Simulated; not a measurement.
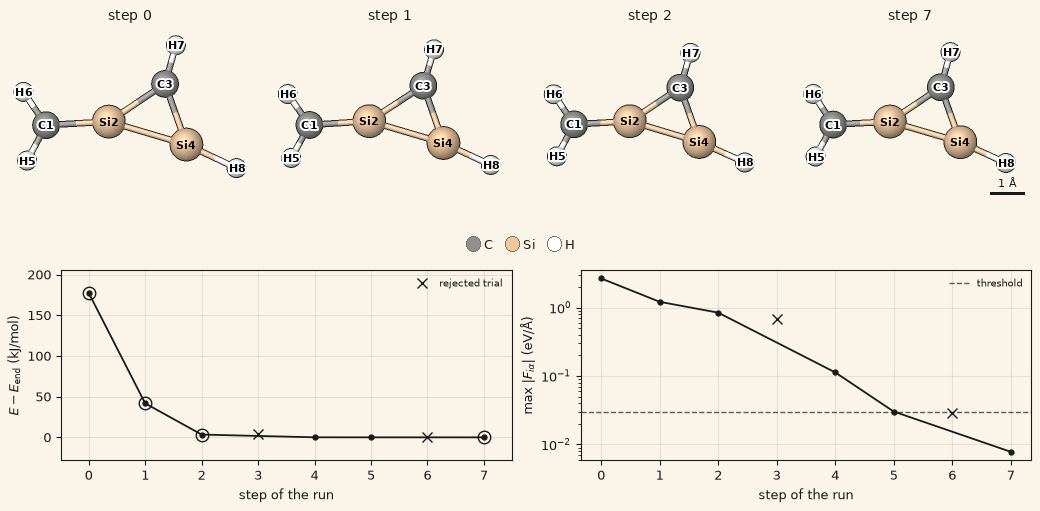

Frames of a relaxation of C$_{2}$H$_{4}$Si$_{2}$, marked on the history of the run. Style: ball-and-stick. Shown face on.



Method: RKS PBE-D4/def2-SVP. Settings: force threshold 0.03 eV/Å; at most 250 steps.

> What happens along the run?

The largest move after the best rigid fit is that of H8, 0.36 Å. Largest moves by element: H 0.36 Å, C 0.21 Å, Si 0.20 Å. Near-neighbour distances that change, for instance: Si2–Si4 2.438 → 2.213 Å, Si2–C3 2.040 → 1.850 Å, C3–Si4 1.940 → 1.758 Å, C1–Si2 1.896 → 1.715 Å. The energy falls by 177.6 kJ/mol in 5 accepted moves (7 points after the start). Largest force component: 2.7 eV/Å at the start, 0.0078 eV/Å at the end. The line search rejected the trial steps at points 3, 6 of the run, counted from 0. Cost: 11 s on 2 threads of Arm Neoverse V2, with other jobs on the host. From step 0 to 1: H8 moves most (0.20 Å), energy −135.8 kJ/mol. From step 1 to 2: H8 moves most (0.19 Å), energy −38.4 kJ/mol. From step 2 to 7: H5 moves most (0.04 Å), energy −3.42 kJ/mol.
